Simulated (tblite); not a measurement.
**Run report: C₂H₉BO₂Si, geometry relaxation**

- system: C₂H₉BO₂Si, SMILES B[SiH](OC)OC
- method: GFN2-xTB geometry optimisation, gas phase (tblite 0.8.0)

It belongs to a series of runs on one base structure; here: H on Si replaced by BH2.

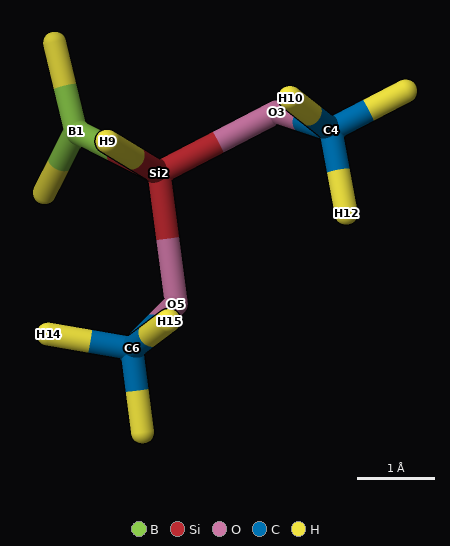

**Figure 1.** The structure as given in the input (stick view, seen at a tilt; atoms are numbered from 1 in the order of the input).

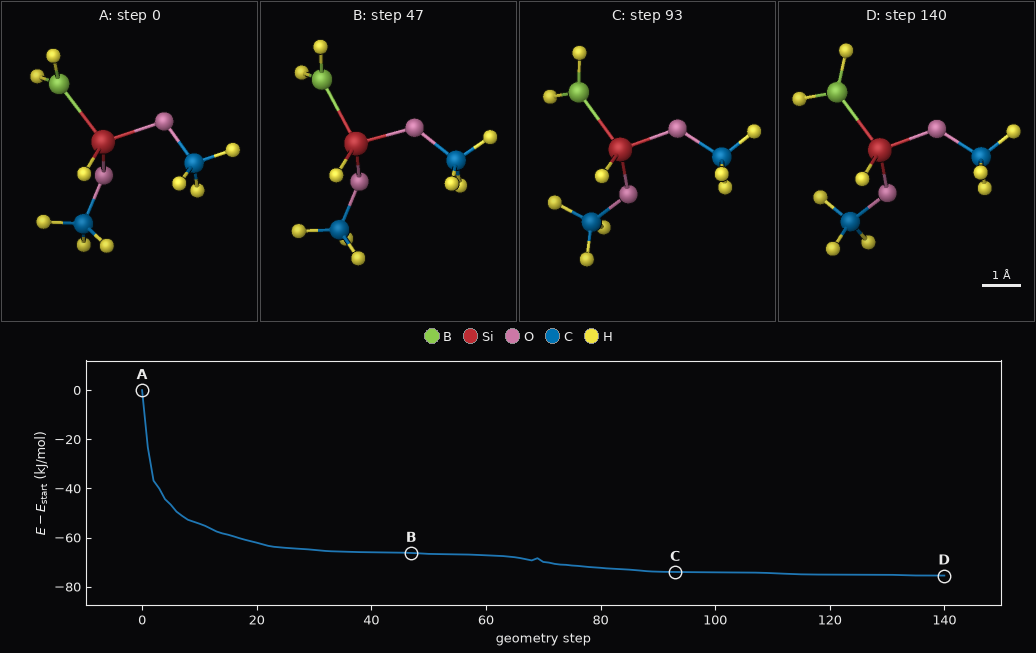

**Figure 2.** Frames of the relaxation (ball-and-stick view, seen at a tilt) above the curves, on which the letters mark them (steps are counted from 0).

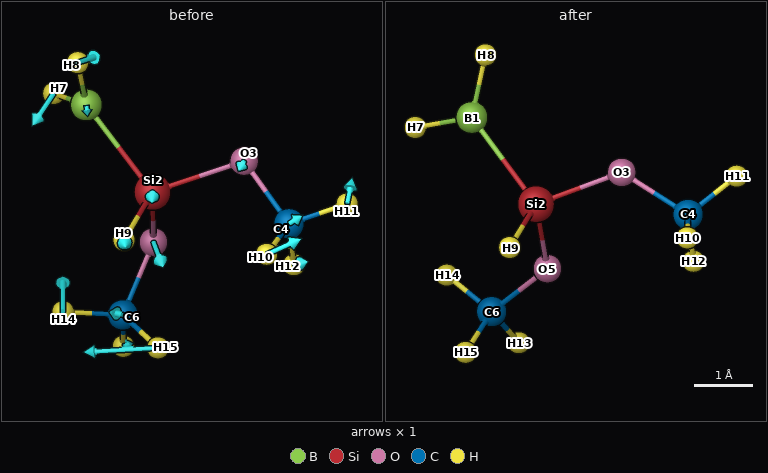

**Figure 3.** Before (left) and after (right) the relaxation, at one scale (ball-and-stick view, seen at a tilt). The teal arrows give the displacements, at true length. Over 140 geometry steps the energy falls by 75.4 kJ/mol. The largest force component goes from 2.3 to 0.006 eV/Å. The largest move after the best rigid fit is that of H15, 1.37 Å. Largest moves by element: H 1.37 Å, O 0.79 Å, Si 0.37 Å, C 0.36 Å, B 0.22 Å. Distances before and after: Si2–O3 1.740 → 1.626 Å, Si2–O5 1.728 → 1.647 Å, C4–H10 1.127 → 1.093 Å, C4–H12 1.120 → 1.091 Å. Among the angles that change: Si2–O3–C4 109.2° → 128.1°, Si2–O5–C6 109.7° → 128.2°, B1–Si2–H9 108.3° → 114.7°. (Atoms are counted from 1 in the order of the input.)

The input that produced these results follows, with the program's output.

The input
```
{"job": {"kind": "relax", "xc": "GFN2-xTB", "basis": "xTB"}, "charge": 0, "multiplicity": 1}
B     -1.144300     2.251900    -0.423600
Si    -0.161100     0.651100    -0.009300
O      1.493400     0.846300    -0.510300
C      2.244100    -0.218000    -0.031500
O     -0.866800    -0.693300    -0.834600
C     -1.367400    -1.609500     0.097000
H     -2.086800     2.200400    -1.146100
H     -0.819400     3.295100     0.045200
H     -0.194100     0.452300     1.462700
H      2.245100    -0.249200     1.094800
H      3.292500    -0.091700    -0.353700
H      1.889500    -1.200200    -0.436300
H     -1.822000    -2.459100    -0.436700
H     -2.158100    -1.155000     0.724300
H     -0.549000    -2.013200     0.736100
```

The first line tells a small driver script what to run in tblite; the rest is the geometry in Å.

Run as:
```bash
OMP_NUM_THREADS=1 python <driver script> task.json out
```

The program's output
```
step      E/eV     max force
  0    -544.05441    2.541
  1    -544.29530    1.590
  2    -544.43598    1.051
  3    -544.46927    0.575
  4    -544.51394    0.423
  5    -544.53713    0.504
  6    -544.56645    0.531
  7    -544.58476    0.504
  8    -544.60096    0.299
  9    -544.60914    0.230
 10    -544.61743    0.295
 11    -544.62652    0.373
 12    -544.63865    0.398
 13    -544.65045    0.294
 14    -544.65832    0.222
 15    -544.66396    0.260
 16    -544.67106    0.259
 17    -544.67871    0.257
 18    -544.68552    0.209
 19    -544.69158    0.182
 20    -544.69754    0.211
 21    -544.70424    0.289
 22    -544.71084    0.229
 23    -544.71489    0.130
 24    -544.71717    0.133
 25    -544.71927    0.167
 26    -544.72113    0.163
 27    -544.72265    0.135
 28    -544.72405    0.107
 29    -544.72575    0.144
 30    -544.72800    0.189
 31    -544.73046    0.160
 32    -544.73242    0.093
 33    -544.73379    0.086
 34    -544.73466    0.075
 35    -544.73528    0.071
 36    -544.73601    0.068
 37    -544.73676    0.068
 38    -544.73730    0.049
 39    -544.73762    0.044
 40    -544.73786    0.050
 41    -544.73814    0.041
 42    -544.73849    0.061
 43    -544.73884    0.055
 44    -544.73915    0.051
 45    -544.73949    0.049
 46    -544.73999    0.089
 47    -544.74081    0.145
 48    -544.74207    0.175
 49    -544.74359    0.146
 50    -544.74482    0.068
 51    -544.74542    0.054
 52    -544.74575    0.055
 53    -544.74608    0.049
 54    -544.74641    0.047
 55    -544.74675    0.047
 56    -544.74714    0.056
 57    -544.74768    0.072
 58    -544.74852    0.087
 59    -544.74964    0.093
 60    -544.75085    0.102
 61    -544.75186    0.104
 62    -544.75292    0.086
 63    -544.75406    0.111
 64    -544.75620    0.120
 65    -544.75876    0.173
 66    -544.76249    0.216
 67    -544.76730    0.188
 68    -544.77237    0.171
 69    -544.76294    0.724
 70    -544.77870    0.187
 71    -544.78154    0.152
 72    -544.78693    0.320
 73    -544.78993    0.097
 74    -544.79102    0.093
 75    -544.79384    0.183
 76    -544.79537    0.115
 77    -544.79774    0.106
 78    -544.80019    0.088
 79    -544.80177    0.178
 80    -544.80352    0.108
 81    -544.80576    0.093
 82    -544.80712    0.093
 83    -544.80813    0.098
 84    -544.80952    0.094
 85    -544.81119    0.120
 86    -544.81309    0.128
 87    -544.81522    0.109
 88    -544.81759    0.085
 89    -544.81905    0.083
 90    -544.81994    0.090
 91    -544.82051    0.066
 92    -544.82086    0.039
 93    -544.82111    0.039
 94    -544.82133    0.038
 95    -544.82158    0.046
 96    -544.82184    0.039
 97    -544.82208    0.040
 98    -544.82228    0.040
 99    -544.82246    0.036
100    -544.82266    0.033
101    -544.82286    0.040
102    -544.82304    0.031
103    -544.82317    0.025
104    -544.82328    0.025
105    -544.82338    0.030
106    -544.82355    0.044
107    -544.82385    0.054
108    -544.82435    0.060
109    -544.82508    0.075
110    -544.82602    0.085
111    -544.82711    0.097
112    -544.82834    0.093
113    -544.82933    0.118
114    -544.83022    0.101
115    -544.83100    0.053
116    -544.83146    0.048
117    -544.83172    0.037
118    -544.83197    0.035
119    -544.83215    0.036
120    -544.83226    0.019
121    -544.83232    0.022
122    -544.83238    0.021
123    -544.83246    0.016
124    -544.83251    0.012
125    -544.83255    0.013
126    -544.83258    0.014
127    -544.83261    0.012
128    -544.83267    0.023
129    -544.83279    0.025
130    -544.83302    0.035
131    -544.83328    0.051
132    -544.83380    0.090
133    -544.83412    0.086
134    -544.83522    0.080
135    -544.83590    0.053
136    -544.83604    0.025
137    -544.83612    0.016
138    -544.83616    0.011
139    -544.83618    0.012
140    -544.83619    0.008
```

Trajectory as extended XYZ (Å, eV, eV/Å), 7 of the 141 frames kept, from step=0 to step=140
```
15
Properties=species:S:1:pos:R:3:forces:R:3 step=0 energy=-544.05441
B    -1.1443    2.2519   -0.4236   -0.2430   0.7370  -0.4850
Si   -0.1611    0.6511   -0.0093    0.7300   0.3790  -1.7190
O     1.4934    0.8463   -0.5103   -2.2560  -0.6510   0.9720
C     2.2441   -0.2180   -0.0315    1.0830  -0.8030   0.3380
O    -0.8668   -0.6933   -0.8346    0.9330   1.1300   1.6450
C    -1.3674   -1.6095    0.0970   -0.3270  -0.9710   0.0710
H    -2.0868    2.2004   -1.1461    0.3540   0.1740   0.4130
H    -0.8194    3.2951    0.0452   -0.2850  -0.4530  -0.2390
H    -0.1941    0.4523    1.4627    0.2230  -0.3500  -0.1280
H     2.2451   -0.2492    1.0948   -0.0390  -0.1110  -0.9230
H     3.2925   -0.0917   -0.3537   -0.3180   0.0330   0.0330
H     1.8895   -1.2002   -0.4363    0.1900   0.6610   0.3860
H    -1.8220   -2.4591   -0.4367    0.1510   0.2450  -0.0150
H    -2.1581   -1.1550    0.7243    0.3980  -0.2270  -0.1350
H    -0.5490   -2.0132    0.7361   -0.5970   0.2070  -0.2140
15
Properties=species:S:1:pos:R:3:forces:R:3 step=23 energy=-544.71489
B    -1.0859    2.3491   -0.5450   -0.0640  -0.0050   0.0550
Si   -0.1912    0.7577    0.1300    0.0860  -0.0700   0.0420
O     1.3805    0.7639   -0.3314   -0.0190   0.0660   0.0190
C     2.3307   -0.2275   -0.0652    0.0490  -0.0220   0.0080
O    -0.8305   -0.6384   -0.4524   -0.0230  -0.0100   0.0220
C    -1.4518   -1.7404    0.1301   -0.0640  -0.0870   0.0430
H    -2.0431    2.2820   -1.2097    0.0180   0.0000  -0.0550
H    -0.8035    3.4084   -0.1431    0.0570  -0.0050  -0.0590
H    -0.2134    0.6738    1.6191   -0.0190  -0.0970  -0.0200
H     2.4717   -0.3543    1.0110   -0.0060   0.0230   0.0160
H     3.2763    0.0736   -0.5155    0.0220   0.0490  -0.0260
H     2.0305   -1.1897   -0.4866   -0.0810   0.0140  -0.0230
H    -1.7880   -2.4128   -0.6594    0.0210   0.0160  -0.1270
H    -2.3228   -1.4463    0.7187   -0.0170   0.0800   0.0600
H    -0.7638   -2.2912    0.7773    0.0410   0.0460   0.0440
15
Properties=species:S:1:pos:R:3:forces:R:3 step=47 energy=-544.74081
B    -1.0536    2.3189   -0.5301    0.0180   0.0000  -0.0460
Si   -0.2236    0.7275    0.2270    0.0870  -0.0940   0.0690
O     1.3486    0.8206   -0.2188   -0.0150   0.0320   0.0130
C     2.3269   -0.1696   -0.0831    0.0350  -0.0040   0.0050
O    -0.7952   -0.6741   -0.4164   -0.0060  -0.0190   0.0270
C    -1.4823   -1.7550    0.1370   -0.0090  -0.0230   0.0120
H    -1.9615    2.2407   -1.2587   -0.0530   0.0380  -0.0050
H    -0.6736    3.3893   -0.2625   -0.0140  -0.0070   0.0140
H    -0.2722    0.5446    1.7053   -0.0220   0.0070  -0.0390
H     2.5628   -0.3433    0.9708   -0.0250   0.0130  -0.0190
H     3.2259    0.1717   -0.5981    0.0020  -0.0060  -0.0160
H     1.9890   -1.1096   -0.5259    0.0020   0.0050   0.0080
H    -1.8022   -2.4083   -0.6794    0.0200   0.0410   0.0450
H    -2.3623   -1.4255    0.6977    0.0300   0.0030  -0.0370
H    -0.8311   -2.3200    0.8134   -0.0510   0.0160  -0.0320
15
Properties=species:S:1:pos:R:3:forces:R:3 step=70 energy=-544.77870
B    -1.1036    2.1920   -0.4921    0.0250  -0.1230  -0.0610
Si   -0.1507    0.6768    0.2972   -0.0790  -0.0240  -0.0430
O     1.3854    0.8492   -0.2189   -0.0150   0.0340  -0.0810
C     2.3932   -0.1127   -0.1069   -0.0260  -0.0200  -0.0030
O    -0.5335   -0.8359   -0.2280   -0.0360   0.0660   0.0720
C    -1.5602   -1.7185    0.1036   -0.0040   0.0460  -0.0250
H    -2.0819    2.0800   -1.1235   -0.0110  -0.0180   0.0560
H    -0.6909    3.2706   -0.3475   -0.0170   0.0970   0.0170
H    -0.1426    0.6064    1.7809   -0.0430  -0.0310   0.0570
H     2.6797   -0.2286    0.9370    0.1560   0.0270   0.0990
H     3.2438    0.2158   -0.7026    0.0480   0.0110   0.0300
H     2.0446   -1.0796   -0.4667   -0.0240  -0.0620  -0.0860
H    -1.8073   -2.2957   -0.7866   -0.0370  -0.0690  -0.0800
H    -2.4630   -1.2059    0.4497    0.1060   0.0330   0.0080
H    -1.2174   -2.4059    0.8823   -0.0440   0.0320   0.0410
15
Properties=species:S:1:pos:R:3:forces:R:3 step=93 energy=-544.82111
B    -1.1812    1.9953   -0.4327    0.0110   0.0130   0.0090
Si   -0.0579    0.6051    0.3563    0.0120  -0.0200  -0.0110
O     1.4558    0.8018   -0.2063    0.0070  -0.0110  -0.0230
C     2.5332   -0.0851   -0.1077    0.0130   0.0060   0.0070
O    -0.4467   -0.9271   -0.1020    0.0000  -0.0060   0.0060
C    -1.6694   -1.5840    0.0261   -0.0010   0.0250   0.0090
H    -2.2515    1.7467   -0.8360   -0.0020  -0.0110   0.0170
H    -0.8579    3.1146   -0.4785    0.0090   0.0230  -0.0030
H    -0.0217    0.5801    1.8449   -0.0190  -0.0090  -0.0020
H     2.9256   -0.0975    0.9115   -0.0110   0.0100   0.0210
H     3.3129    0.2597   -0.7876    0.0150  -0.0040  -0.0180
H     2.2326   -1.0983   -0.3790   -0.0140   0.0180  -0.0040
H    -1.8348   -2.1874   -0.8685    0.0000  -0.0150  -0.0010
H    -2.4937   -0.8750    0.1373   -0.0110  -0.0370  -0.0050
H    -1.6496   -2.2407    0.9003   -0.0090   0.0170  -0.0010
15
Properties=species:S:1:pos:R:3:forces:R:3 step=117 energy=-544.83172
B    -1.1635    2.0148   -0.3692    0.0080   0.0110  -0.0030
Si   -0.0618    0.5563    0.3184    0.0150  -0.0100   0.0100
O     1.4391    0.7616   -0.2718   -0.0020   0.0190   0.0000
C     2.5639   -0.0518   -0.1055   -0.0120  -0.0230   0.0040
O    -0.4971   -0.9474   -0.1904    0.0090   0.0000   0.0050
C    -1.7152   -1.6001   -0.0077    0.0140  -0.0100   0.0120
H    -2.3028    1.8479   -0.5799    0.0020   0.0040   0.0060
H    -0.7523    3.0941   -0.5379   -0.0140  -0.0140  -0.0010
H     0.0023    0.4654    1.8048   -0.0040   0.0030  -0.0100
H     2.9298    0.0148    0.9223    0.0160   0.0130  -0.0220
H     3.3369    0.2949   -0.7933    0.0010   0.0180   0.0270
H     2.3288   -1.0938   -0.3245   -0.0230  -0.0250  -0.0080
H    -1.7985   -2.3843   -0.7631   -0.0040   0.0140   0.0140
H    -2.5555   -0.9084   -0.1106   -0.0030  -0.0230  -0.0060
H    -1.7586   -2.0559    0.9864   -0.0040   0.0250  -0.0270
15
Properties=species:S:1:pos:R:3:forces:R:3 step=140 energy=-544.83619
B    -1.1743    2.0296   -0.3276   -0.0010   0.0030  -0.0040
Si   -0.0613    0.5728    0.3439   -0.0020   0.0050   0.0000
O     1.4461    0.7930   -0.2243    0.0020   0.0000  -0.0010
C     2.5436   -0.0673   -0.1173    0.0020  -0.0010   0.0000
O    -0.4711   -0.9292   -0.1920   -0.0030  -0.0040   0.0000
C    -1.6836   -1.5982   -0.0358    0.0030  -0.0040  -0.0060
H    -2.3365    1.9006   -0.3800    0.0010  -0.0010  -0.0010
H    -0.7490    3.0682   -0.6464   -0.0010  -0.0020   0.0030
H    -0.0155    0.4565    1.8285    0.0000  -0.0030   0.0030
H     2.9385   -0.0519    0.9015    0.0000   0.0010  -0.0010
H     3.3131    0.2801   -0.8081    0.0010   0.0000   0.0030
H     2.2619   -1.0905   -0.3694    0.0000   0.0000  -0.0040
H    -1.6474   -2.5100   -0.6343    0.0030   0.0010   0.0020
H    -2.5213   -0.9818   -0.3724   -0.0040   0.0040   0.0000
H    -1.8475   -1.8637    1.0118   -0.0010   0.0010   0.0060
```

Results in brief

| quantity | value |
| --- | --- |
| outcome | converged |
| total energy | −544.8362 eV |
| hardware | 1 CPU thread, shared host |
| wall time | 1.3 s |
| peak memory | 0.18 GiB |

Hardware used: one thread of Arm Neoverse N1. The machine was shared with other jobs.
